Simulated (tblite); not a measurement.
Frequency calculation, with input and output: CH$_{4}$InO$_{2}$

System: CH$_{4}$InO$_{2}$, multiplicity 2, SMILES C[O][In][OH].
Method: GFN1-xTB, U-SCC (tblite 0.8.0).

The geometry was optimised with GFN1-xTB.

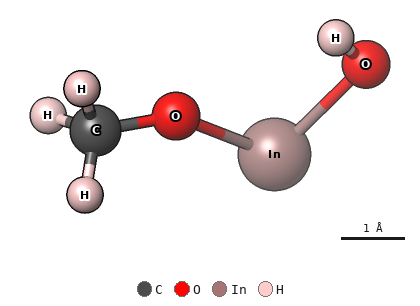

Figure 1. The structure (ball-and-stick view, seen at a tilt). Sticks mark near contacts. Bond lengths as drawn: C–H 1.10 to 1.11 Å, C–O 1.37 Å, H–O 0.96 Å and In–O 2.22 to 2.25 Å.

## Input (script.py)
```python
import json
import numpy as np
from tblite.interface import Calculator
from tblite.interface import symbols_to_numbers
from ase.data import atomic_masses

symbols = list(map(str, np.loadtxt("start.xyz", skiprows=2, usecols=0, dtype=str, ndmin=1)))
numbers = np.array(symbols_to_numbers(symbols))
positions = np.loadtxt("start.xyz", skiprows=2, usecols=(1, 2, 3), ndmin=2) / 0.5291772

xtb = Calculator("GFN1-xTB", numbers, positions, charge=0, uhf=1)
xtb.set("verbosity", 0)
xtb.set("accuracy", 0.01)
xtb.add("spin-polarization", 1.0)
res = xtb.singlepoint()
h = 0.005  # bohr
n = positions.size
H, D = np.zeros((n, n)), np.zeros((n, 3))
for a in range(n):
    g, d = [], []
    for sign in (1, -1):
        x = positions.ravel().copy()
        x[a] += sign * h
        xtb.update(x.reshape(-1, 3))
        y = xtb.singlepoint()
        g.append(y.get('gradient').ravel())
        d.append(y.get('dipole'))
    H[a], D[a] = (g[0] - g[1]) / (2 * h), (d[0] - d[1]) / (2 * h)
mass = np.repeat(atomic_masses[numbers], 3)
H = (H + H.T) / 2 / np.sqrt(np.outer(mass, mass))
# project out translations and rotations
com = positions - atomic_masses[numbers] @ positions / atomic_masses[numbers].sum()
T = [np.tile(v, len(numbers)) for v in np.eye(3)] + [np.cross(com, v).ravel() for v in np.eye(3)]
U, sv, _ = np.linalg.svd((np.array(T) * np.sqrt(mass)).T)
Q = U[:, (sv > 1e-3 * sv.max()).sum():]
w, V = np.linalg.eigh(Q.T @ H @ Q)
freq = np.sign(w) * np.sqrt(np.abs(w)) * 5140.487
inten = (((Q @ V).T / np.sqrt(mass)) @ D) ** 2
inten = inten.sum(axis=1) * 974.88
print(f"E = {res.get('energy'):.8f} Eh, max gradient {np.abs(res.get('gradient')).max():.2e} Eh/bohr")
print("mode   frequency/cm^-1   IR/(km/mol)")
for i, (v, s) in enumerate(zip(freq, inten), 1):
    print(f"{i:4d} {v:14.2f} {s:14.3f}")
zpe = freq[freq > 0].sum() / 2 / 219474.63
print(f"imaginary modes: {(freq < -10).sum()}, zero-point energy {zpe:.6f} Eh = {zpe * 27.211386:.4f} eV")
out = {k: np.asarray(res.get(k)).tolist() for k in ("energy", "gradient", "charges", "dipole", "orbital-energies", "orbital-occupations")}
out.update(symbols=symbols, positions=(positions * 0.529177210903).tolist(), frequencies=freq.tolist(), intensities=inten.tolist(), zpe=zpe)
json.dump(out, open("results.json", "w"))
```

## File start.xyz
```
8

C     -0.509187     1.295719     0.494339
O     -0.082625     0.086739     0.023748
In    -0.755429    -1.824846    -0.950229
O      1.311278    -2.628138    -0.954907
H      0.366578     1.842158     0.891065
H     -1.222038     1.213146     1.332444
H     -0.943216     1.942091    -0.287459
H      1.834538    -1.926970    -0.548901
```

Run on 1 thread of Intel Xeon @ 2.70GHz, 189 GiB of memory available, shared host.

Launch command:
```bash
python script.py
```

## Output
```
E = -15.17747542 Eh, max gradient 1.96e-05 Eh/bohr
mode   frequency/cm^-1   IR/(km/mol)
   1          59.90          0.971
   2          63.75          0.752
   3         117.76         10.056
   4         155.97         19.933
   5         222.38        300.209
   6         272.29         32.317
   7         331.01         56.954
   8         587.84        175.603
   9        1101.65        105.698
  10        1161.13         16.623
  11        1180.90          0.046
  12        1407.00         17.367
  13        1407.72         21.996
  14        1479.75         58.254
  15        2868.12         10.557
  16        2905.76        112.005
  17        2913.38         68.255
  18        3644.98         21.219
imaginary modes: 0, zero-point energy 0.049849 Eh = 1.3565 eV
```

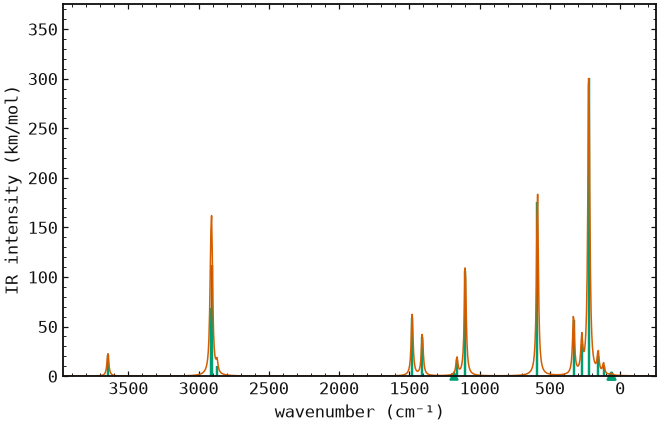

Figure 2. Harmonic infrared spectrum, unscaled: sticks (degenerate modes added up, dark ones marked on the axis) with a Lorentzian envelope of 16 cm⁻¹ full width, scaled to the tallest stick. 18 modes from 60 to 3645 cm⁻¹, none imaginary. The strongest line is at 222 cm⁻¹ (300 km/mol).

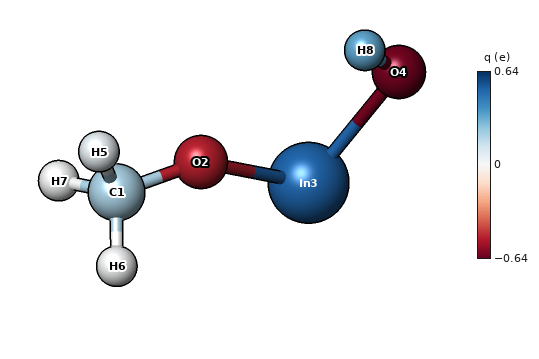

Figure 3. Mulliken charges, as the colour of each atom (ball-and-stick view, seen at a tilt; atoms are numbered from 1 in the order of the input). By element: C +0.20, O −0.61 to −0.49, In +0.51 and H +0.01 to +0.33 e.

## Summary

| quantity | value |
| --- | --- |
| outcome | converged |
| total energy | −15.177475 hartree |
| basis functions | 29 |
| largest force | 0.001 eV/Å |
| zero-point energy | 0.049849 hartree |
| dipole moment | 4.77 D |
| wavenumbers, lowest and highest | 60 and 3645 cm⁻¹ |
| wall time | 0.81 s |
| peak memory | 0.067 GiB |
